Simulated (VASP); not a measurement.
# Gap, carriers and strain in PbF2, part 2 of 10

Aim: the gap of PbF2, the masses at its band edges and their response to strain. The cell is generated by rule, not measured, and may not be a known phase.

VASP 6.6.1, plane waves and PAW; the level of theory is named at each step.

So far: The starting structure; Relaxation of the atoms.

**3. Bands on a dense mesh**

Level of this step: PBE; plane waves and PAW (Pb_d, F); invented cell (VASP).

A dense even mesh and a path are solved together, since either alone can miss a band edge.

Input file INCAR:

```
SYSTEM = PbF2
PREC = Accurate
ENCUT = 520
EDIFF = 1E-06
NELM = 100
ISMEAR = 0
SIGMA = 0.02
LREAL = .FALSE.
ALGO = Normal
GGA = PE
NBANDS = 27
LORBIT = 11
LWAVE = .FALSE.
LCHARG = .FALSE.
KPAR = 4
ISIF = 2
```

Input file POSCAR:

```
PbF2
1.0
    3.5638206500      0.0000000000      0.0000000000
   -1.7819103250      3.0863592170      0.0000000000
    0.0000000000      0.0000000000      5.8098500000
Pb F
1 2
Direct
    0.0000000000      0.0000000000      0.0000000000
    0.3333333330      0.6666666670      0.2255258324
    0.6666666670      0.3333333330      0.7744741676
```

Input file KPOINTS:

```
Automatic mesh
0
Gamma
12 12 8
0 0 0
```

Input file KPOINTS_OPT:

```
Line mode
24
Line-mode
Reciprocal
  0.00000000   0.00000000   0.00000000 GAMMA
  0.50000000   0.00000000   0.00000000 M

  0.50000000   0.00000000   0.00000000 M
  0.33333333   0.33333333   0.00000000 K

  0.33333333   0.33333333   0.00000000 K
  0.00000000   0.00000000   0.00000000 GAMMA

  0.00000000   0.00000000   0.00000000 GAMMA
  0.00000000   0.00000000   0.50000000 A

  0.00000000   0.00000000   0.50000000 A
  0.50000000   0.00000000   0.50000000 L

  0.50000000   0.00000000   0.50000000 L
  0.33333333   0.33333333   0.50000000 H

  0.33333333   0.33333333   0.50000000 H
  0.00000000   0.00000000   0.50000000 A

  0.50000000   0.00000000   0.50000000 L
  0.50000000   0.00000000   0.00000000 M

  0.33333333   0.33333333   0.00000000 K
  0.33333333   0.33333333   0.50000000 H
```

PAW data sets: Pb_d and F (PBE family, release 64).

Started as:

```
mpirun -np 4 vasp_std
```

Log:

```text
[... set-up lines as in an earlier step ...]
 entering main loop
       N       E                     dE             d eps       ncg     rms          rms(c)
DAV:   1     0.295669483344E+03    0.29567E+03   -0.13679E+04  7142   0.112E+03
DAV:   2     0.128010387341E+02   -0.28287E+03   -0.25897E+03  7411   0.341E+02
DAV:   3    -0.147395465674E+02   -0.27541E+02   -0.27247E+02  8474   0.114E+02
DAV:   4    -0.155090807031E+02   -0.76953E+00   -0.76886E+00  8610   0.202E+01
DAV:   5    -0.155345522732E+02   -0.25472E-01   -0.25469E-01  9488   0.378E+00    0.809E+00
DAV:   6    -0.135209256583E+02    0.20136E+01   -0.86384E+00 10705   0.196E+01    0.284E+00
DAV:   7    -0.135059429810E+02    0.14983E-01   -0.47579E-01  7810   0.352E+00    0.162E+00
DAV:   8    -0.134946104455E+02    0.11333E-01   -0.14945E-01  8362   0.319E+00    0.707E-01
DAV:   9    -0.134887319879E+02    0.58785E-02   -0.20473E-02  9793   0.944E-01    0.138E-01
DAV:  10    -0.134895528506E+02   -0.82086E-03   -0.14941E-03  7706   0.239E-01    0.692E-02
DAV:  11    -0.134895485930E+02    0.42576E-05   -0.17799E-04  8422   0.102E-01    0.116E-02
DAV:  12    -0.134895530227E+02   -0.44298E-05   -0.19909E-05  8193   0.281E-02    0.481E-03
DAV:  13    -0.134895527679E+02    0.25485E-06   -0.50809E-06  8600   0.143E-02
   1 F= -.13489553E+02 E0= -.13489553E+02  d E =-.360694E-31
 Start KPOINTS_OPT (optional k-point list driver)
k-point batch [1-131\216]
       N       E                     dE             ncg
DAV:   1     0.533558195587E+04   -0.73349E+05     7133
DAV:   2    -0.311222950983E+05   -0.36458E+05     7370
DAV:   3    -0.350316947567E+05   -0.39094E+04     8363
DAV:   4    -0.351466716400E+05   -0.11498E+03     8708
DAV:   5    -0.351503702707E+05   -0.36986E+01     9772
DAV:   6    -0.351505013363E+05   -0.13107E+00     9449
DAV:   7    -0.351505084970E+05   -0.71607E-02    10424
DAV:   8    -0.351505085652E+05   -0.68200E-04     7762
DAV:   9    -0.351505085667E+05   -0.15921E-05     6680
DAV:  10    -0.351505085670E+05   -0.28564E-06     5609
k-point batch [132-216\216]
       N       E                     dE             ncg
DAV:   1     0.314083343016E+05   -0.76789E+05     4659
DAV:   2     0.817711216901E+04   -0.23231E+05     4923
DAV:   3     0.568919199674E+04   -0.24879E+04     5395
DAV:   4     0.561478294909E+04   -0.74409E+02     5483
DAV:   5     0.561235651478E+04   -0.24264E+01     5978
DAV:   6     0.561225060785E+04   -0.10591E+00     5988
DAV:   7     0.561224579662E+04   -0.48112E-02     6372
DAV:   8     0.561224571535E+04   -0.81271E-04     5142
DAV:   9     0.561224571329E+04   -0.20636E-05     3912
DAV:  10     0.561224571305E+04   -0.24050E-06     3281
```

Wall time 1.7 min (4 MPI ranks of Intel Xeon Platinum 8259CL at 2.50GHz (Skylake/Cascade Lake), shared host); peak memory 1.7 GiB.

From OUTCAR (step 3):

```text
The static configuration has the point symmetry D_3d.

 Found    131 irreducible k-points:

   k-points           NKPTS =    131   k-points in BZ     NKDIM =    131   number of bands    NBANDS=     27

   NELECT =      28.0000    total number of electrons

 E-fermi :   0.5192

 k-point     1 :       0.0000    0.0000    0.0000
  band No.  band energies     occupation
    ...
     10      -2.2985      2.00000
     11      -2.0106      2.00000
     12      -2.0059      2.00000
     13      -2.0059      2.00000
     14      -1.0490      2.00000
     15       4.2461      0.00000
     16       8.3693      0.00000
     17       9.2244      0.00000
     18       9.2244      0.00000
     19      14.4631      0.00000
    ...

 k-point     2 :       0.0833    0.0000    0.0000
  band No.  band energies     occupation
    ...
     10      -2.3392      2.00000
     11      -2.1035      2.00000
     12      -2.0022      2.00000
     13      -1.9901      2.00000
     14      -0.9091      2.00000
     15       4.4363      0.00000
     16       8.1000      0.00000
     17       8.9224      0.00000
     18       9.1583      0.00000
     19      14.0886      0.00000
    ...

  Total        3.6854849      3.6854849     -0.1345343      0.0000000      0.0000000      0.0000000
  in kB       92.4012792     92.4012792     -3.3729991      0.0000000      0.0000000      0.0000000
  external PRESSURE =      60.4765198 kB  Pullay stress =       0.0000000 kB

 POSITION                                       TOTAL-FORCE (eV/Angst)
 -----------------------------------------------------------------------------------
      0.00000      0.00000      0.00000        -0.000000      0.000000      0.000000
     -0.00000      2.05757      1.31027         0.000000     -0.000000     -0.002068
      1.78191      1.02879      4.49958        -0.000000      0.000000      0.002068
 -----------------------------------------------------------------------------------
    total drift:                               -0.000000      0.000000      0.000000

  FREE ENERGIE OF THE ION-ELECTRON SYSTEM (eV)
  ---------------------------------------------------
  free  energy   TOTEN  =       -13.4895527679 eV

  energy  without entropy=      -13.4895527679  energy(sigma->0) =      -13.48955277

 total charge
# of ion       s       p       d       tot
------------------------------------------
    1        1.544   0.368   9.881  11.793
    2        1.746   4.312   0.000   6.058
    3        1.746   4.312   0.000   6.058
--------------------------------------------------
tot          5.037   8.991   9.881  23.909

[... 5 parts as in an earlier step ...]

[... 7 further parts left out ...]
```

This step gave:

* SCF cycles: 13
* bands: 27
* irreducible k-points: 131
* Fermi energy: 0.5192 eV
* pressure: 6.048 GPa
* least gap on mesh and path: 3.315 eV
* least direct gap on mesh and path: 3.884 eV
* valence top at k: 0.3333, 0.3333, 0.5

The electronic bands at the labelled points (eV, zero at the valence-band top; v1 is the highest filled band, c1 the lowest empty one):

```tsv
point	v4	v3	v2	v1	c1	c2	c3	c4
Γ	-2.37	-2.37	-2.37	-1.41	3.88	8.01	8.86	8.86
M	-3.07	-2.34	-2.31	-0.22	3.66	6.90	7.94	10.13
K	-3.30	-2.43	-2.43	-0.03	5.03	5.03	7.17	10.96
Γ	-2.37	-2.37	-2.37	-1.41	3.88	8.01	8.86	8.86
A	-2.63	-2.35	-2.35	-1.02	3.31	8.86	8.86	9.94
L	-2.95	-2.37	-2.30	-0.28	3.72	6.57	7.94	9.73
H	-3.37	-2.32	-2.32	0.00	5.04	5.04	6.82	11.29
A	-2.63	-2.35	-2.35	-1.02	3.31	8.86	8.86	9.94
jump to L	-2.95	-2.37	-2.30	-0.28	3.72	6.57	7.94	9.73
M	-3.07	-2.34	-2.31	-0.22	3.66	6.90	7.94	10.13
jump to K	-3.30	-2.43	-2.43	-0.03	5.03	5.03	7.17	10.96
H	-3.37	-2.32	-2.32	0.00	5.04	5.04	6.82	11.29
```

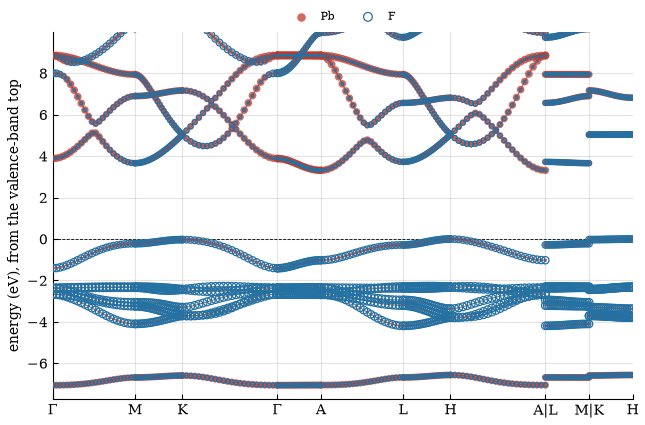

Electronic bands along the path; dots are coloured as in the legend, and their area grows with the weight.

On this path the gap is indirect, 3.32 eV, with the valence top at H and the conduction bottom at A. The least direct gap is 3.88 eV.

**4. Effective masses**

Masses follow from the curvature at each edge; two step lengths test the parabola and the numerical noise.

Input file INCAR:

```
SYSTEM = PbF2
PREC = Accurate
ENCUT = 520
EDIFF = 1E-08
NELM = 100
ISMEAR = 0
SIGMA = 0.02
LREAL = .FALSE.
ALGO = Normal
GGA = PE
NBANDS = 20
LORBIT = 11
LWAVE = .FALSE.
LCHARG = .FALSE.
KPAR = 4
```

POSCAR is that of step 3.

Input file KPOINTS:

```
Automatic mesh
0
Gamma
10 10 6
0 0 0
```

Input file KPOINTS_OPT:

```
points round the band edges
26
Reciprocal
  0.3333333300   0.3333333300   0.5000000000 1
  0.0000000000   0.0000000000   0.5000000000 1
  0.3287957326   0.3356021287   0.5000000000 1
  0.3378709274   0.3310645313   0.5000000000 1
  0.3333333300   0.3294036554   0.5000000000 1
  0.3333333300   0.3372630046   0.5000000000 1
  0.3333333300   0.3333333300   0.4926026692 1
  0.3333333300   0.3333333300   0.5073973308 1
  0.3163173398   0.3418413251   0.5000000000 1
  0.3503493202   0.3248253349   0.5000000000 1
  0.3333333300   0.3185970502   0.5000000000 1
  0.3333333300   0.3480696098   0.5000000000 1
  0.3333333300   0.3333333300   0.4722600096 1
  0.3333333300   0.3333333300   0.5277399904 1
 -0.0045375974   0.0022687987   0.5000000000 1
  0.0045375974  -0.0022687987   0.5000000000 1
  0.0000000000  -0.0039296746   0.5000000000 1
  0.0000000000   0.0039296746   0.5000000000 1
  0.0000000000   0.0000000000   0.4926026692 1
  0.0000000000   0.0000000000   0.5073973308 1
 -0.0170159902   0.0085079951   0.5000000000 1
  0.0170159902  -0.0085079951   0.5000000000 1
  0.0000000000  -0.0147362798   0.5000000000 1
  0.0000000000   0.0147362798   0.5000000000 1
  0.0000000000   0.0000000000   0.4722600096 1
  0.0000000000   0.0000000000   0.5277399904 1
```

Started as:

```
mpirun -np 4 vasp_std
```

Log:

```text
[... set-up lines as in an earlier step ...]
 entering main loop
       N       E                     dE             d eps       ncg     rms          rms(c)
DAV:   1     0.307225557171E+03    0.30723E+03   -0.14593E+04  2880   0.150E+03
DAV:   2     0.139385397859E+02   -0.29329E+03   -0.27762E+03  3220   0.424E+02
DAV:   3    -0.146388186123E+02   -0.28577E+02   -0.28269E+02  3464   0.145E+02
DAV:   4    -0.155019420485E+02   -0.86312E+00   -0.86266E+00  3116   0.276E+01
DAV:   5    -0.155337809409E+02   -0.31839E-01   -0.31838E-01  3448   0.533E+00    0.807E+00
DAV:   6    -0.135246354801E+02    0.20091E+01   -0.10754E+01  4188   0.264E+01    0.289E+00
DAV:   7    -0.135043734916E+02    0.20262E-01   -0.47859E-01  2908   0.465E+00    0.158E+00
DAV:   8    -0.134913268993E+02    0.13047E-01   -0.12767E-01  3164   0.397E+00    0.514E-01
DAV:   9    -0.134886784893E+02    0.26484E-02   -0.16083E-02  3616   0.103E+00    0.122E-01
DAV:  10    -0.134895107622E+02   -0.83227E-03   -0.11098E-03  2920   0.261E-01    0.523E-02
DAV:  11    -0.134895447339E+02   -0.33972E-04   -0.14690E-04  3204   0.117E-01    0.940E-03
DAV:  12    -0.134895485468E+02   -0.38128E-05   -0.15594E-05  3208   0.310E-02    0.313E-03
DAV:  13    -0.134895484992E+02    0.47572E-07   -0.23869E-06  3384   0.125E-02    0.141E-03
DAV:  14    -0.134895484560E+02    0.43201E-07   -0.45262E-07  3028   0.721E-03    0.674E-04
DAV:  15    -0.134895484532E+02    0.28276E-08   -0.38977E-08  3156   0.181E-03
   1 F= -.13489548E+02 E0= -.13489548E+02  d E =-.359096E-45
 Start KPOINTS_OPT (optional k-point list driver)
k-point batch [1-26\26]
       N       E                     dE             ncg
DAV:   1     0.370961356867E+04   -0.16263E+05     1040
DAV:   2    -0.370801888798E+04   -0.74176E+04     1108
DAV:   3    -0.446340629835E+04   -0.75539E+03     1256
DAV:   4    -0.448817793187E+04   -0.24772E+02     1208
DAV:   5    -0.448901310058E+04   -0.83517E+00     1288
DAV:   6    -0.448905202545E+04   -0.38925E-01     1288
DAV:   7    -0.448905406911E+04   -0.20437E-02     1456
DAV:   8    -0.448905410271E+04   -0.33608E-04     1320
DAV:   9    -0.448905410408E+04   -0.13612E-05     1144
DAV:  10    -0.448905410408E+04   -0.74788E-08      764
```

Run time: 29 s. Hardware: 4 MPI ranks; peak memory 1.1 GiB; 1.7 min of CPU time.

Parts of OUTCAR (step 4):

```text
The static configuration has the point symmetry D_3d.

 Found     72 irreducible k-points:

   NELECT =      28.0000    total number of electrons

 E-fermi :   0.5317

 k-point     1 :       0.0000    0.0000    0.0000
  band No.  band energies     occupation
    ...
     10      -2.2992      2.00000
     11      -2.0113      2.00000
     12      -2.0065      2.00000
     13      -2.0065      2.00000
     14      -1.0495      2.00000
     15       4.2461      0.00000
     16       8.3691      0.00000
     17       9.2244      0.00000
     18       9.2244      0.00000
     19      14.4632      0.00000
    ...

 k-point     2 :       0.1000    0.0000    0.0000
  band No.  band energies     occupation
    ...
     10      -2.3569      2.00000
     11      -2.1389      2.00000
     12      -2.0014      2.00000
     13      -1.9878      2.00000
     14      -0.8558      2.00000
     15       4.5165      0.00000
     16       7.9340      0.00000
     17       8.8837      0.00000
     18       9.1303      0.00000
     19      13.8608      0.00000
    ...

  Total        3.6907167      3.6907167     -0.1300662      0.0000000      0.0000000      0.0000000
  in kB       92.5324507     92.5324507     -3.2609787      0.0000000      0.0000000      0.0000000
  external PRESSURE =      60.6013075 kB  Pullay stress =       0.0000000 kB

 POSITION                                       TOTAL-FORCE (eV/Angst)
 -----------------------------------------------------------------------------------
      0.00000      0.00000      0.00000         0.000000      0.000000      0.000000
     -0.00000      2.05757      1.31027         0.000000     -0.000000     -0.001649
      1.78191      1.02879      4.49958        -0.000000      0.000000      0.001649
 -----------------------------------------------------------------------------------
    total drift:                               -0.000000      0.000000      0.000000

  FREE ENERGIE OF THE ION-ELECTRON SYSTEM (eV)
  ---------------------------------------------------
  free  energy   TOTEN  =       -13.4895484532 eV

  energy  without entropy=      -13.4895484532  energy(sigma->0) =      -13.48954845

[... 9 parts as in an earlier step ...]

[... 5 further parts left out ...]
```

Numbers from this step:

* SCF cycles: 15
* bands: 20
* irreducible k-points: 72
* Fermi energy: 0.5317 eV
* pressure: 6.060 GPa

Central differences; holes have negative curvature. Effective masses along the Cartesian axes:

```tsv
edge	band from the gap	direction	step (Å⁻¹)	mass (electron masses)
VBM	-1	x	0.008	-2.017
VBM	-1	y	0.008	-2.016
VBM	-1	z	0.008	-15.92
VBM	-1	x	0.03	-2.034
VBM	-1	y	0.03	-2.033
VBM	-1	z	0.03	-16.33
CBM	1	x	0.008	0.5402
CBM	1	y	0.008	0.5402
CBM	1	z	0.008	0.8824
CBM	1	x	0.03	0.5409
CBM	1	y	0.03	0.5409
CBM	1	z	0.03	0.8845
```

At 6.1 GPa the cell is away from the equilibrium volume of this level: left free, it would expand.

(Continued in part 3 of 10.)

[Lines on the potential files, build, host, timing and source positions are cut from VASP's logs without a mark.]

[Logs are printed without paths, hosts, clocks, repeated set-up lines and the standing remarks that a program may print on its own settings, such as how far it seeks lower states.]

[Hosts, paths, dates, database ids (printed as entryN), source tags and the programs' standing remarks are cut or masked in the printed files.]

[In band tables of VASP the shares of atoms and orbitals are scaled to a sum of 1 inside the atoms' spheres.]
